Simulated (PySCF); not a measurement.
# NMR shielding calculation, with input and output: CH8F2Si3

- system: CH8F2Si3, SMILES F[SiH2]C[SiH2][SiH2]F
- method: GIAO CAM-B3LYP/pcSseg-1 NMR shielding, non-relativistic, IEF-PCM dichloromethane (PySCF 2.14.0)

The geometry comes from this level: GFN2-xTB. Figures and captions count atoms from 1; the log counts them from 0 in places.

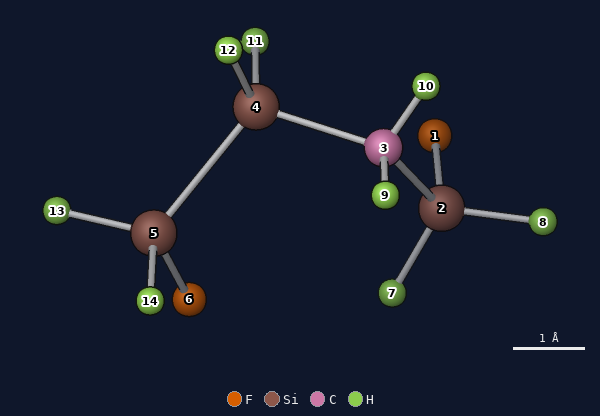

The structure as given in the input (ball-and-stick view, seen at a tilt; atoms are numbered from 1 in the order of the input). Bond lengths as drawn: C–H 1.09 Å, C–Si 1.89 to 1.91 Å, F–Si 1.61 to 1.62 Å, H–Si 1.45 to 1.48 Å and Si–Si 2.31 Å.

The input:
```
{"job": {"xc": "CAM-B3LYP", "basis": "pcSseg-1", "solvent": "dichloromethane", "kind": "nmr", "pop": false}, "charge": 0, "multiplicity": 1}
F      2.245979    -1.152050    -1.189223
Si     1.708909    -1.166026     0.331620
C      1.033301     0.567927     0.687754
Si    -0.313285     1.181569    -0.521251
Si    -2.271614    -0.016481    -0.302509
F     -1.962784    -1.587085    -0.540790
H      0.691842    -2.202309     0.367758
H      2.893945    -1.474830     1.123342
H      0.639158     0.593402     1.704247
H      1.862133     1.277474     0.669615
H      0.241932     1.166064    -1.881442
H     -0.567365     2.599434    -0.200315
H     -3.310988     0.249365    -1.293706
H     -2.891838    -0.036927     1.022734
```

The first line tells a small driver script what to run in PySCF; the rest is the geometry in Å.

Command:
```bash
OMP_NUM_THREADS=1 python <driver script> task.json out
```

Log:
```
coarse grid: 13096 points
cycle   1  E = -1110.9528917248  dE =  1.780e-01  |g| = 8.085e-01  |ddm| = 3.243e+00
cycle   2  E = -1110.9109911330  dE =  4.190e-02  |g| = 1.043e+00  |ddm| = 1.221e+00
cycle   3  E = -1111.0645370125  dE = -1.535e-01  |g| = 4.899e-02  |ddm| = 6.554e-01
cycle   4  E = -1111.0649753816  dE = -4.384e-04  |g| = 2.743e-02  |ddm| = 7.141e-02
cycle   5  E = -1111.0651363823  dE = -1.610e-04  |g| = 5.952e-03  |ddm| = 2.514e-02
cycle   6  E = -1111.0651449698  dE = -8.588e-06  |g| = 9.685e-04  |ddm| = 6.834e-03
final grid: 113176 points
cycle   7  E = -1111.1044614683  dE = -1.162e-05  |g| = 2.658e-03  |ddm| = 8.407e-03
cycle   8  E = -1111.1044615149  dE = -4.668e-08  |g| = 2.660e-03  |ddm| = 3.974e-03
cycle   9  E = -1111.1044630082  dE = -1.493e-06  |g| = 2.883e-04  |ddm| = 1.889e-03
cycle  10  E = -1111.1044630189  dE = -1.062e-08  |g| = 9.261e-05  |ddm| = 2.447e-04
cycle  11  E = -1111.1044630202  dE = -1.296e-09  |g| = 3.985e-05  |ddm| = 1.043e-04
cycle  12  E = -1111.1044630205  dE = -3.060e-10  |g| = 3.121e-06  |ddm| = 3.071e-05
```

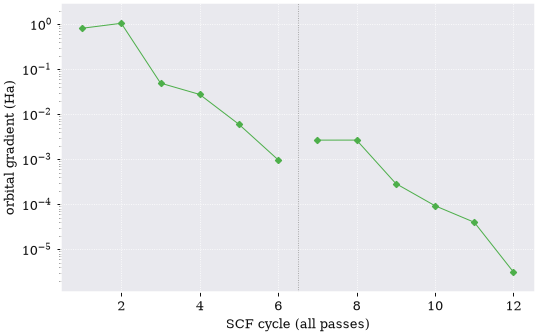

Convergence of the self-consistent field: orbital gradient against the SCF cycle. The dotted line marks the change from a coarse to the final integration grid. The first 6 cycles use a coarse grid, the final grid takes over at cycle 7, and the field converges after 12 cycles in all.

```
converged SCF energy = -1111.1044630205

GIAO shielding tensors (ppm)
atom      isotropic    diamagn.    paramagn.     s11        s22        s33       span
  0 F      397.314     471.024     -73.710    368.773    397.846    425.322     56.549
  1 Si     331.139     877.806    -546.666    276.338    328.078    389.003    112.664
  2 C      190.701     259.363     -68.662    175.968    192.359    203.776     27.807
  3 Si     423.652     881.134    -457.482    398.410    408.083    464.463     66.053
  4 Si     325.608     877.451    -551.844    231.588    313.349    431.886    200.298
  5 F      433.622     473.747     -40.125    390.502    449.940    460.426     69.924
  6 H       26.646      30.268      -3.622     23.556     25.694     30.689      7.133
  7 H       26.457      28.289      -1.832     22.770     24.645     31.957      9.188
  8 H       31.851      32.746      -0.895     26.831     29.052     39.670     12.838
  9 H       30.874      30.784       0.090     25.916     28.214     38.491     12.575
 10 H       27.652      30.361      -2.710     24.103     26.293     32.558      8.455
 11 H       27.902      29.448      -1.546     24.198     25.962     33.547      9.348
 12 H       26.189      27.918      -1.729     22.723     24.960     30.884      8.161
 13 H       26.181      28.904      -2.723     23.062     24.984     30.498      7.436
```

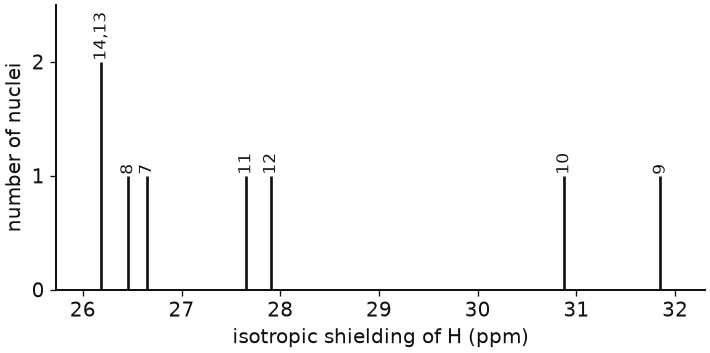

Isotropic shieldings of the hydrogen nuclei in this fixed geometry, labelled by atom number; shielding grows to the right, so chemical shift grows to the left. The least shielded is H14 (26.2 ppm), the most shielded H9 (31.9 ppm).

Summary:

| quantity | value |
| --- | --- |
| outcome | converged |
| total energy | −1111.104463 hartree |
| HOMO | −9.70 eV |
| LUMO | 0.51 eV |
| dipole moment | 3.60 D |
| isotropic shielding, F | 397.3 to 433.6 ppm |
| isotropic shielding, Si | 325.6 to 423.7 ppm |
| isotropic shielding, C | 190.7 ppm |
| isotropic shielding, H | 26.2 to 31.9 ppm |
| hardware | 1 CPU thread, shared host |
| wall time | 16 s |
| peak memory | 0.94 GiB |

Hardware used: one thread of AMD EPYC 9R45. The machine was shared with other jobs.
